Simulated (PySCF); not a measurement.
```xyz
22
charge 0, multiplicity 1
W    -0.0160    0.0037   -1.6949
N    -0.0035   -0.0045    0.6026
C     0.7736   -0.8579    1.2879
C     0.8123   -0.8965    2.6758
C     0.0132   -0.0145    3.3978
C    -0.7945    0.8723    2.6913
C    -0.7725    0.8441    1.3029
H     1.3882   -1.5357    0.6917
H     1.4654   -1.6141    3.1749
H     0.0195   -0.0183    4.4900
H    -1.4417    1.5861    3.2034
H    -1.3944    1.5259    0.7189
C    -0.0259    0.0104   -3.6939
O    -0.0321    0.0148   -4.8461
C     2.0434    0.0197   -1.7262
O     3.1894    0.0268   -1.7702
C    -2.0752   -0.0096   -1.7119
O    -3.2214   -0.0120   -1.7488
C    -0.0300    2.0620   -1.7245
O    -0.0498    3.2080   -1.7690
C    -0.0102   -2.0548   -1.7312
O    -0.0018   -3.2009   -1.7774
```

What structure does this define?

Formula C₁₀H₅NO₅W. As SMILES it reads `[O+]#[C-]->[W](<-[C-]#[O+])(<-[C-]#[O+])(<-[C-]#[O+])(<-[C-]#[O+])<-[n]1ccccc1`. Coordination: 1 W octahedral; 1 N trigonal planar; 5 C trigonal planar; 5 C linear.

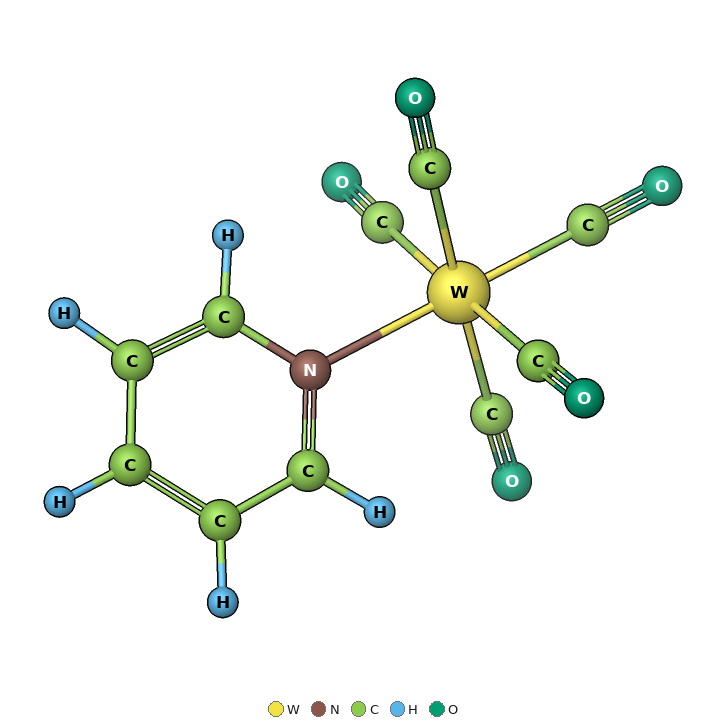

(Drawn from a calculation with PySCF.)

Cost: the TDDFT CAM-B3LYP/def2-SVPD run behind this (22 atoms in its input) needed 2.9 min of wall time on 2 threads of Intel Xeon 6975P-C, with a peak memory of 4.1 GiB. The host was shared with other jobs, which can slow a run.
